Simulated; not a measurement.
# ZnCd2O3: from a guess to a relaxed structure, part 2 of 3

Where does this trial cell of ZnCd2O3 go when cell and atoms are let free?

DFT PBE, scalar-relativistic, plane waves, PAW.

**4. Rough relaxation on the coarse mesh**

input.yaml

```yaml
crystal:
  lattice:
    - [-1.74287387, 1.74287387, 7.39438759]
    - [1.74287387, -1.74287387, 7.39438759]
    - [1.74287387, 1.74287387, -7.39438759]
  atoms:
    - { symbol: Zn, position: [0.0, 0.0, 0.0] }
    - { symbol: Cd, position: [0.66666667, 0.66666667, 0.0] }
    - { symbol: Cd, position: [0.33333333, 0.33333333, 0.0] }
    - { symbol: O, position: [0.16666667, 0.16666667, 0.0] }
    - { symbol: O, position: [0.83333333, 0.83333333, 0.0] }
    - { symbol: O, position: [0.5, 0.5, 0.0] }
basis:
  ecutwfc: 420
kpoints:
  mp_grid: { grid: [8, 8, 8] }
hamiltonian:
  xc: pbe
scf:
  occupations: { method: gaussian, width: 0.1 }
  lower_state_search: "off"
output:
  forces: true
  stress: true
  eigenvalues: true
relax:
  adjacent_minimum: "off"
  f_tol: 0.04
  max_steps: 70
  cell: { stress_tol: 0.4 }
```

On the command line:

```console
$ dft run input.yaml --threads 1 --pin off --max-ram 2560MiB --backend cpu --events-out ev --progress --plain --runs-dir out
```

Log:

```text
Warning: RAYON_NUM_THREADS=1 ignored (pool sized by the plan → 1); use --threads N
basis.fft_grid_basis auto: the FFT boxes are laid along the combinations [[1, 0, 1], [0, 1, 1], [0, 0, 1]] of the cell's own vectors, 3.486, 3.486 and 7.794 Å long. The dense box has 24×24×54 points. Along the cell's own vectors, as sized, it would have 54×54×54, 5.06 times as many. Of the 16 symmetry operations that the crystal satisfies within crystal.symmetry.tolerance (time reversal apart; of a slab, those that keep its plane) the dense box along the cell's own vectors carries 16, and the one as laid loses 12 of those. basis.fft_grid_basis: typed keeps the cell's own vectors: state it where this run's energies or levels are differenced outside the engine with another run's, or held beside a run that keeps those vectors.
Engine: dft, x86_64-unknown-linux-gnu
Pseudopotentials: kind: paw
Pseudopotential: Zn, paw, valence charge 12, recommended cutoff 420 eV (normal), Zn.paw
Pseudopotential: Cd, paw, valence charge 20, recommended cutoff 420 eV (normal), Cd.paw
Pseudopotential: O, paw, valence charge 6, recommended cutoff 420 eV (normal), O.paw
Functional definition: PBE
  parameter kappa = 0.804
  parameter beta = 0.06672455060314922
  exchange = pbe_x(kappa = kappa, mu = beta*pi^2/3)
  correlation = pbe_c(beta = beta)
Crystal: 6 atoms, lattice volume = 89.845 Å³
Basis set: ecut = 420 eV, 1713 PW (Γ), FFT grids on a1+a3, a2+a3, a3, exchange–correlation on 48×48×108 points (8 copies of the dense FFT grid, shifted against one another)
Bands: 42, of which v1, the nominal top of the filled ones, is band 35 counted from 1 (34 counted from 0)
Symmetry: 16 space group operations
Space group: I4/mmm (ITA 139), of the structure as read, at distance tolerance 4.5e-5 Å
k-points: 59 of 512
Non-local potential: Zn, projectors of the file, l = 0: 2, l = 1: 2, l = 2: 3, l = 3: 1
Non-local potential: Cd, projectors of the file, l = 0: 3, l = 1: 2, l = 2: 2, l = 3: 1
Non-local potential: O, projectors of the file, l = 0: 2, l = 1: 2, l = 2: 1
PAW form: soft (Blöchl's): semilocal exchange-correlation on the pseudo side does not see the compensation charge
PAW one-centre angular grid: Zn, 590 points (default); XC on 64 Gauss nodes
PAW one-centre angular grid: Cd, 590 points (default); XC on 64 Gauss nodes
PAW one-centre angular grid: O, 110 points (default); XC on 64 Gauss nodes
Initial density: superposition of atomic densities (neutral atoms: chi_scale 0, normalization atom), corrected by the library's trained network
Initial wavefunctions: pseudopotential atomic-orbital guess
Functional: x = pbe(κ = 0.804, μ = 0.2195149727645171), c = pbe(β = 0.06672455060314922)
SCF iter   1: F=—  HF=-21528.111615 eV  |F-HF|=—  |Δ(HF+E_count)|=         —  Δρ=1.81e-3  dr2=3.63e-3  ethr=1.77e-3  ⟨swp⟩=5.7  Hψ=8600  notcnv=0
preconditioner: auto → Resta (q_TF=auto, 2.617 Å⁻¹)  ε∞=6.8  [insulator: Δε(μ)=0.426 eV  Ē_g=11.905 eV  σ=0.100 eV  W_gap=0.89  n_scr=26 (ndim 8)  ℏωp=28.8 eV  f_vac=0.008  D(μ)=0.33/eV (n_scr^D=0)  ε∞_Penn≈6.8]
SCF iter   2: F=—  HF=-21528.112478 eV  |F-HF|=—  |Δ(HF+E_count)|=   8.63e-4  Δρ=7.91e-4  dr2=1.15e-3  ethr=5.18e-6  ⟨swp⟩=2.5  Hψ=4275  notcnv=0  defer=2
SCF iter   3: F=—  HF=-21528.112487 eV  |F-HF|=—  |Δ(HF+E_count)|=   9.27e-6  Δρ=3.79e-4  dr2=1.47e-4  ethr=1.65e-6  ⟨swp⟩=2.0  Hψ=3195  notcnv=0  defer=2
SCF iter   4: F=—  HF=-21528.112437 eV  |F-HF|=—  |Δ(HF+E_count)|=   5.03e-5  Δρ=1.46e-4  dr2=4.11e-5  ethr=2.10e-7  ⟨swp⟩=2.0  Hψ=2870  notcnv=0  defer=2
SCF iter   5: F=—  HF=-21528.112274 eV  |F-HF|=—  |Δ(HF+E_count)|=   1.62e-4  Δρ=5.56e-5  dr2=4.47e-6  ethr=5.87e-8  ⟨swp⟩=2.0  Hψ=3563  notcnv=0  defer=2
SCF iter   6: F=—  HF=-21528.112274 eV  |F-HF|=—  |Δ(HF+E_count)|=   9.82e-7  Δρ=2.13e-5  dr2=5.05e-7  ethr=6.39e-9  ⟨swp⟩=2.9  Hψ=4037  notcnv=0  defer=2
SCF iter   7: F=-21528.112274 eV  HF=-21528.112274 eV  |F-HF|=2.25e-8  |Δ(HF+E_count)|=   3.55e-8  Δρ=7.96e-6  dr2=4.93e-8  ethr=1.43e-10  ⟨swp⟩=7.3  Hψ=9419  notcnv=0
SCF 1 converged in 7 iterations: F = -21528.112274 eV  dr2 = 4.93e-8
relax step   1: F+E_penalty+E_count = -21528.11227352 eV  Δ(F+E_penalty+E_count) = +0.000e0 eV  max|allowed force component| = 4.938e-1 eV/Å  Δτ_max = 0.0000 Å  P = -15.535 GPa  Ω = 89.845 Å³  (7 SCF iters, dr2 threshold 1.00e-7 eV, accepted)
Crystal: 6 atoms, lattice volume = 77.390 Å³
Basis set: ecut = 420 eV, 1531 PW (Γ), FFT grids on a1+a3, a2+a3, a3, exchange–correlation on 48×48×108 points (8 copies of the dense FFT grid, shifted against one another)
Initial density: handed on by an earlier stage of this run
Initial wavefunctions: those handed on with the density
iter 1 solved again at ethr=1.25e-4 eV; its pass at ethr=3.10e-3 eV (dr2=8.77e-2 eV) is discarded
SCF iter   1: F=—  HF=-21529.034414 eV  |F-HF|=—  |Δ(HF+E_count)|=         —  Δρ=1.06e-2  dr2=8.46e-2  ethr=1.25e-4  ⟨swp⟩=1.1  Hψ=10850  notcnv=0
preconditioner: auto → Resta (q_TF=auto, 2.683 Å⁻¹)  ε∞=6.8  [insulator: Δε(μ)=0.685 eV  Ē_g=12.921 eV  σ=0.100 eV  W_gap=0.86  n_scr=26 (ndim 8)  ℏωp=31.0 eV  f_vac=0.000  D(μ)=0.31/eV (n_scr^D=0)  ε∞_Penn≈6.8]
SCF iter   2: F=—  HF=-21529.013137 eV  |F-HF|=—  |Δ(HF+E_count)|=   2.13e-2  Δρ=5.29e-3  dr2=2.19e-2  ethr=1.21e-4  ⟨swp⟩=2.5  Hψ=4005  notcnv=0
SCF iter   3: F=—  HF=-21529.009182 eV  |F-HF|=—  |Δ(HF+E_count)|=   3.96e-3  Δρ=2.37e-3  dr2=4.36e-3  ethr=3.12e-5  ⟨swp⟩=2.0  Hψ=3328  notcnv=0
SCF iter   4: F=—  HF=-21529.008079 eV  |F-HF|=—  |Δ(HF+E_count)|=   1.10e-3  Δρ=9.63e-4  dr2=7.50e-4  ethr=6.24e-6  ⟨swp⟩=2.0  Hψ=3656  notcnv=0
SCF iter   5: F=—  HF=-21529.008156 eV  |F-HF|=—  |Δ(HF+E_count)|=   7.73e-5  Δρ=3.27e-4  dr2=9.68e-5  ethr=1.07e-6  ⟨swp⟩=2.2  Hψ=3214  notcnv=0
SCF iter   6: F=—  HF=-21529.008216 eV  |F-HF|=—  |Δ(HF+E_count)|=   6.04e-5  Δρ=7.21e-5  dr2=4.35e-6  ethr=1.38e-7  ⟨swp⟩=2.1  Hψ=3791  notcnv=0
SCF iter   7: F=-21529.008218 eV  HF=-21529.008218 eV  |F-HF|=1.59e-7  |Δ(HF+E_count)|=   1.93e-6  Δρ=2.57e-5  dr2=5.62e-7  ethr=8.57e-10  ⟨swp⟩=6.6  Hψ=11347  notcnv=0
SCF 2 converged in 7 iterations: F = -21529.008218 eV  dr2 = 5.62e-7
relax step   2: F+E_penalty+E_count = -21529.00821811 eV  Δ(F+E_penalty+E_count) = -8.959e-1 eV  max|allowed force component| = 5.430e-1 eV/Å  Δτ_max = 0.0492 Å  P = -3.156 GPa  Ω = 77.390 Å³  energy of the carried Pulay correction = +3.843e-2 eV  (7 SCF iters, dr2 threshold 6.00e-7 eV, accepted)
Crystal: 6 atoms, lattice volume = 74.074 Å³
Basis set: ecut = 420 eV, 1491 PW (Γ), FFT grids on a1+a3, a2+a3, a3, exchange–correlation on 48×48×108 points (8 copies of the dense FFT grid, shifted against one another)
iter 1 solved again at ethr=3.04e-5 eV; its pass at ethr=3.10e-3 eV (dr2=2.13e-2 eV) is discarded
SCF iter   1: F=—  HF=-21529.095662 eV  |F-HF|=—  |Δ(HF+E_count)|=         —  Δρ=7.20e-3  dr2=2.09e-2  ethr=3.04e-5  ⟨swp⟩=1.1  Hψ=10874  notcnv=0
preconditioner: auto → Resta (q_TF=auto, 2.703 Å⁻¹)  ε∞=6.8  [insulator: Δε(μ)=0.687 eV  Ē_g=13.148 eV  σ=0.100 eV  W_gap=0.58  n_scr=20 (ndim 8)  ℏωp=31.7 eV  f_vac=0.000  D(μ)=0.28/eV (n_scr^D=0)  ε∞_Penn≈6.8]
SCF iter   2: F=—  HF=-21529.091263 eV  |F-HF|=—  |Δ(HF+E_count)|=   4.40e-3  Δρ=3.47e-3  dr2=4.68e-3  ethr=2.99e-5  ⟨swp⟩=2.8  Hψ=4020  notcnv=0
SCF iter   3: F=—  HF=-21529.090971 eV  |F-HF|=—  |Δ(HF+E_count)|=   2.92e-4  Δρ=9.92e-4  dr2=4.78e-4  ethr=6.69e-6  ⟨swp⟩=2.0  Hψ=3606  notcnv=0
SCF iter   4: F=—  HF=-21529.090848 eV  |F-HF|=—  |Δ(HF+E_count)|=   1.23e-4  Δρ=4.43e-4  dr2=8.89e-5  ethr=6.83e-7  ⟨swp⟩=2.0  Hψ=3735  notcnv=0
SCF iter   5: F=—  HF=-21529.090888 eV  |F-HF|=—  |Δ(HF+E_count)|=   3.97e-5  Δρ=1.22e-4  dr2=8.83e-6  ethr=1.27e-7  ⟨swp⟩=2.6  Hψ=4249  notcnv=0
SCF iter   6: F=-21529.090894 eV  HF=-21529.090893 eV  |F-HF|=4.38e-7  |Δ(HF+E_count)|=   5.36e-6  Δρ=3.44e-5  dr2=4.67e-7  ethr=8.57e-10  ⟨swp⟩=4.2  Hψ=10719  notcnv=0
SCF 3 converged in 6 iterations: F = -21529.090894 eV  dr2 = 4.67e-7
relax step   3: F+E_penalty+E_count = -21529.09089375 eV  Δ(F+E_penalty+E_count) = -8.268e-2 eV  max|allowed force component| = 8.291e-2 eV/Å  Δτ_max = 0.0897 Å  P = +2.441 GPa  Ω = 74.074 Å³  energy of the carried Pulay correction = +4.965e-2 eV  (6 SCF iters, dr2 threshold 6.00e-7 eV, accepted)
[... 10 lines left out ...]
relax step   4: F+E_penalty+E_count = -21529.09933468 eV  Δ(F+E_penalty+E_count) = -8.441e-3 eV  max|allowed force component| = 4.963e-2 eV/Å  Δτ_max = 0.0113 Å  P = +0.220 GPa  Ω = 75.301 Å³  energy of the carried Pulay correction = +4.545e-2 eV  (6 SCF iters, dr2 threshold 6.00e-7 eV, accepted)
[... 12 lines left out ...]
relax step   5: F+E_penalty+E_count = -21529.10017533 eV  Δ(F+E_penalty+E_count) = -8.406e-4 eV  max|allowed force component| = 9.154e-3 eV/Å  Δτ_max = 0.0071 Å  P = -0.010 GPa  Ω = 75.476 Å³  energy of the carried Pulay correction = +4.485e-2 eV  (6 SCF iters, dr2 threshold 6.00e-7 eV, accepted)
[... 12 lines left out ...]
relax step   6: F+E_penalty+E_count = -21529.10057400 eV  Δ(F+E_penalty+E_count) = -3.987e-4 eV  max|allowed force component| = 1.433e-2 eV/Å  Δτ_max = 0.0010 Å  P = -0.064 GPa  Ω = 75.526 Å³  energy of the carried Pulay correction = +4.468e-2 eV  (6 SCF iters, dr2 threshold 4.81e-7 eV, accepted)
[... 11 lines left out ...]
relax step   7: F+E_penalty+E_count = -21529.07892962 eV  Δ(F+E_penalty+E_count) = +2.164e-2 eV  max|allowed force component| = 1.765e-2 eV/Å  Δτ_max = 0.0000 Å  P = -0.509 GPa  Ω = 75.526 Å³  stress off target by 7.19e-1 GPa  SCF on the basis re-selected at this cell (its energy is not comparable with the rows above)  (6 SCF iters)
[... 12 lines left out ...]
relax step   8: F+E_penalty+E_count = -21529.08083319 eV  Δ(F+E_penalty+E_count) = -1.904e-3 eV  max|allowed force component| = 3.781e-3 eV/Å  Δτ_max = 0.0052 Å  P = +0.007 GPa  Ω = 75.221 Å³  energy of the carried Pulay correction = +1.075e-3 eV  (6 SCF iters, dr2 threshold 6.00e-7 eV, accepted)
iter 1 solved again at ethr=6.54e-8 eV; its pass at ethr=3.10e-3 eV (dr2=4.58e-5 eV) is discarded
SCF iter   1: F=—  HF=-21529.079738 eV  |F-HF|=—  |Δ(HF+E_count)|=         —  Δρ=6.30e-5  dr2=2.95e-7  ethr=6.54e-8  ⟨swp⟩=3.0  Hψ=14448  notcnv=0
preconditioner: auto → Resta (q_TF=auto, 2.696 Å⁻¹)  ε∞=6.8  [insulator: Δε(μ)=0.698 eV  Ē_g=13.017 eV  σ=0.100 eV  W_gap=0.68  n_scr=24 (ndim 8)  ℏωp=31.5 eV  f_vac=0.000  D(μ)=0.31/eV (n_scr^D=0)  ε∞_Penn≈6.8]
SCF iter   2: F=—  HF=-21529.079704 eV  |F-HF|=—  |Δ(HF+E_count)|=   3.43e-5  Δρ=3.25e-5  dr2=1.07e-7  ethr=4.21e-10  ⟨swp⟩=2.0  Hψ=4496  notcnv=0
SCF iter   3: F=—  HF=-21529.079708 eV  |F-HF|=—  |Δ(HF+E_count)|=   4.07e-6  Δρ=4.94e-6  dr2=9.23e-9  ethr=1.53e-10  ⟨swp⟩=2.0  Hψ=3985  notcnv=0
iter 4 did not close the SCF: its close was put off for the readings that it lacked (scf_convergence_deferred on its scf_iter line)
SCF iter   4: F=-21529.079708 eV  HF=-21529.079708 eV  |F-HF|=4.87e-9  |Δ(HF+E_count)|=   5.35e-8  Δρ=2.02e-6  dr2=3.83e-9  ethr=1.32e-11  ⟨swp⟩=2.0  Hψ=3713  notcnv=0
iter 5 did not close the SCF: its close was put off for the readings that it lacked (scf_convergence_deferred on its scf_iter line)
SCF iter   5: F=-21529.079708 eV  HF=-21529.079708 eV  |F-HF|=1.82e-11  |Δ(HF+E_count)|=   1.62e-9  Δρ=1.01e-6  dr2=9.88e-10  ethr=5.47e-12  ⟨swp⟩=2.0  Hψ=3277  notcnv=0
SCF iter   6: F=-21529.079708 eV  HF=-21529.079708 eV  |F-HF|=5.82e-11  |Δ(HF+E_count)|=  4.22e-10  Δρ=3.21e-7  dr2=1.50e-10  ethr=1.41e-12  ⟨swp⟩=2.0  Hψ=7479  notcnv=0
SCF 9 converged in 6 iterations: F = -21529.079708 eV  dr2 = 1.50e-10
relax step   9: F+E_penalty+E_count = -21529.07970781 eV  Δ(F+E_penalty+E_count) = +1.125e-3 eV  max|allowed force component| = 4.087e-3 eV/Å  Δτ_max = 0.0000 Å  P = -0.007 GPa  Ω = 75.221 Å³  stress off target by 1.93e-2 GPa  SCF on the basis re-selected at this cell (its energy is not comparable with the rows above)  (6 SCF iters)
basis re-selected at this cell: Δ(F+E_penalty+E_count) = +1.125e-3 eV, ΔP = -0.013 GPa vs the last step (what re-selecting the basis moved, of the pressure what is left beyond the Pulay correction that the steps carried, after the strain that the cell walked since its last selection, with what the two solves' SCF thresholds leave and, on support functions, any second-order correction that the steps lacked; it is no measure of the basis error at this ecutwfc). This SCF's stress stands 1.93e-2 GPa from its target on what of the cell is left free (relax.cell.stress_tol is 4.00e-1 GPa) and its largest allowed force component is 4.09e-3 eV/Å (relax.f_tol is 4.00e-2 eV/Å): within both
SCF converged after 6 iterations
Free energy (F): -21529.079708 eV
Harris-Foulkes:  -21529.079708 eV  (|F-HF|=5.82e-11)
Internal energy: -21529.078139 eV  (E = F + TS)
E sigma→0 (E₀):  -21529.078923 eV
Entropy (-TS):   -0.001569 eV (-0.262 meV/atom)
Fermi energy:    11.143658 eV
--- Per-component energies (eV) ---
  E_band       = -685.261367
  E_kinetic    = 1662.458231
  E_local      = -8141.600087  (includes V_loc(G=0)·N_el)
  E_nonlocal   = 836.281923
  E_hartree    = 3666.113103
  E_xc         = -709.161065
  E_vxc        = -774.180408  (∫ρ·V_xc dr)
  E_paw        = -10477.956225  (= ΣΔE_a)
  E_vpaw       = -1600.453587  (= ΣTr[D̂ρ^β])
  E_aug_tail   = 0.006732  (compensation charges beyond the density's cutoff)
  E_ewald      = -8365.220752
  E_smearing   = -0.001569  (= −TS)
  E_closure    = 0.000000  (closes the sum)
  Σ components = -21529.079708   (vs F -21529.079708, Δ=0.00e0)
--- Forces (eV/Å), atoms counted from 1 ---
  atom   1  Zn    -0.00000000     0.00000000     0.00000000
  atom   2  Cd    -0.00000000     0.00000000    -0.00226514
  atom   3  Cd     0.00000000    -0.00000000     0.00226514
  atom   4  O      0.00000000     0.00000000     0.00408692
  atom   5  O      0.00000000    -0.00000000    -0.00408692
  atom   6  O      0.00000000     0.00000000     0.00000000
  max |Σ_I F_I| component: 8.67e-19 eV/Å
--- Stress (GPa, compression-positive) ---
       -0.000481       0.000000       0.000000
        0.000000      -0.000481      -0.000000
        0.000000      -0.000000      -0.019284
  P = ⅓ Tr σ = -0.0067 GPa (-0.067 kbar)
--- Band table (eV; the first three rows and the last of 59) ---
  k-point 0: bands = ["-89.3445", "-89.3438", "-50.4479", "-50.4405", "-50.4405", "-50.4400", "-50.4372", "-50.4372", "-6.3462", "-5.8945", "-5.3759", "3.9987", "4.1048", "4.2170", "4.5131", "4.5131", "4.6669", "4.7307", "4.7764", "4.7764", "4.8640", "5.6245", "6.0561", "6.2504", "6.2504", "6.3369", "7.6718", "8.1500", "9.1255", "9.1255", "9.1570", "9.1570", "9.6540", "10.0034", "10.0034", "10.7506", "15.3730", "15.5454", "19.7265", "21.1143", "22.0523", "22.8969"]
  k-point 1: bands = ["-89.3444", "-89.3438", "-50.4474", "-50.4425", "-50.4418", "-50.4391", "-50.4387", "-50.4384", "-6.2094", "-5.8122", "-5.3268", "4.0489", "4.0580", "4.2552", "4.2926", "4.3957", "4.3990", "4.4660", "4.6985", "4.7630", "4.8682", "5.7806", "6.0816", "6.1706", "6.2081", "6.2387", "7.5711", "7.8550", "8.8590", "9.0103", "9.0111", "9.4879", "9.8944", "9.9073", "10.1203", "12.5404", "15.8358", "16.1680", "19.6031", "20.3778", "21.1165", "21.1843"]
  k-point 2: bands = ["-89.3440", "-89.3437", "-50.4468", "-50.4450", "-50.4445", "-50.4418", "-50.4411", "-50.4396", "-5.9261", "-5.6800", "-5.2386", "3.9584", "3.9984", "4.0587", "4.0808", "4.2173", "4.3713", "4.4108", "4.7656", "4.8263", "4.9302", "5.7825", "6.1128", "6.1578", "6.1737", "6.1944", "7.6898", "7.9283", "8.2409", "8.5422", "8.5915", "9.2753", "9.6228", "10.4928", "10.6671", "14.5121", "16.9498", "17.5416", "18.6727", "18.9102", "19.8977", "20.4228"]
  k-point 58: bands = ["-89.3445", "-89.3438", "-50.4478", "-50.4405", "-50.4405", "-50.4400", "-50.4372", "-50.4372", "-6.1326", "-6.1225", "-5.3821", "3.9896", "4.1960", "4.2276", "4.4740", "4.4740", "4.7332", "4.7343", "4.8154", "4.8154", "4.8600", "6.0548", "6.2548", "6.2882", "6.2882", "6.3373", "6.6639", "8.5219", "8.5491", "8.7408", "8.7408", "9.5071", "9.5071", "10.0105", "10.0105", "13.2491", "13.5907", "14.9396", "20.0973", "21.8870", "23.7115", "24.2020"]
--- Relaxed structure (7 steps of the walk, 7 accepted, 2 SCFs on fresh bases) ---
  F+E_penalty+E_count = -21529.07970781 eV   max|allowed force component| = 4.087e-3 eV/Å   (the final SCF, on the basis selected at the relaxed cell)
  cell:  # Å, volume = 75.2214 Å³
    - [-1.654083607077517, 1.654083607077517, 6.873322863421153]
    - [1.654083607077517, -1.654083607077517, 6.873322863421153]
    - [1.654083607077517, 1.654083607077517, -6.873322863421153]
  atoms:
    - { symbol: Zn, position: [2.6392502242013352e-19, 2.6392502242011046e-19, -2.2882661281824231e-32] }
    - { symbol: Cd, position: [0.6642037872045352, 0.6642037872045352, 1.27366356439291e-32] }
    - { symbol: Cd, position: [0.335796212795465, 0.335796212795465, 1.1933935489533909e-32] }
    - { symbol: O, position: [0.15620435052323084, 0.15620435052323084, 8.02073385604601e-33] }
    - { symbol: O, position: [0.8437956494767691, 0.8437956494767691, 9.806413799916942e-33] }
    - { symbol: O, position: [0.5, 0.5, -1.401711782051327e-32] }
```

Wall time 92 s (1 thread of Intel Xeon Platinum 8259CL at 2.50GHz (Skylake/Cascade Lake), shared host); peak memory 0.53 GiB.

Step by step:

```csv
step,E - E(step 1) (eV/cell),largest force component (eV/Å),pressure (GPa),volume (Å³)
1,0.0000,0.4938,-15.53,89.85
2,-0.8959,0.5430,-3.16,77.39
3,-0.9786,0.0829,2.44,74.07
4,-0.9871,0.0496,0.22,75.30
5,-0.9879,0.0092,-0.01,75.48
6,-0.9883,0.0143,-0.06,75.53
7,-0.9667,0.0176,-0.51,75.53
8,-0.9686,0.0038,0.01,75.22
9,-0.9674,0.0041,-0.01,75.22
```

Step 1 is the start. Steps 7, 9 each repeat the geometry before them on a plane-wave basis chosen anew, so the energy can jump there without any move.

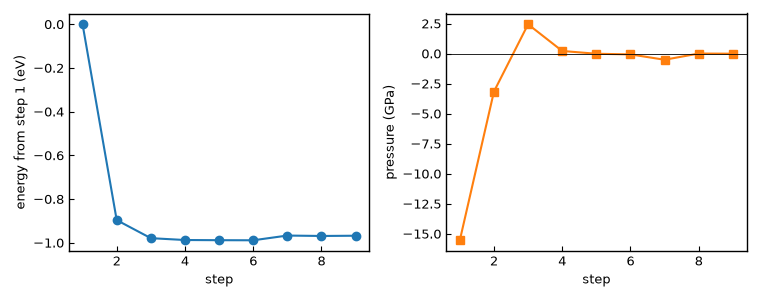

Energy and pressure along the relaxation.

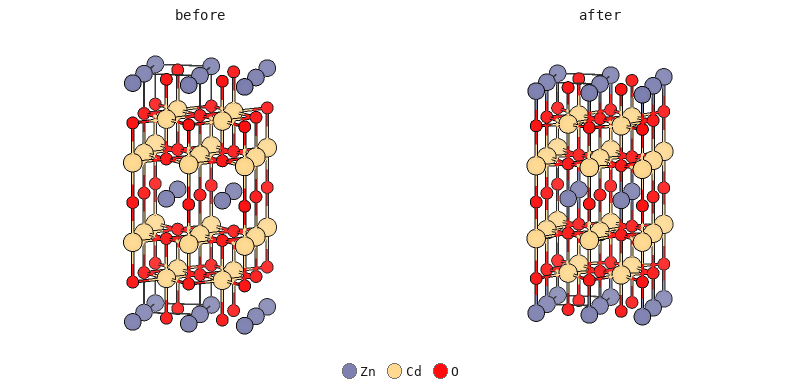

Before and after, at one scale.

Lengths and angles in the start's conventional setting:

|  | before | after | change |
| --- | --- | --- | --- |
| a (Å) | 3.486 | 3.308 | -5.1 % |
| b (Å) | 3.486 | 3.308 | -5.1 % |
| c (Å) | 14.789 | 13.747 | -7.0 % |
| volume (Å³/atom) | 14.97 | 12.54 | -16.3 % |
| shortest distance (Å) | 2.465 | 2.147 | -12.9 % |
| space group (0.01 Å) | I4/mmm | I4/mmm | same |

The run keeps the 16 symmetry operations of the start, so it could not have lowered the symmetry.

(Continued in part 3 of 3.)
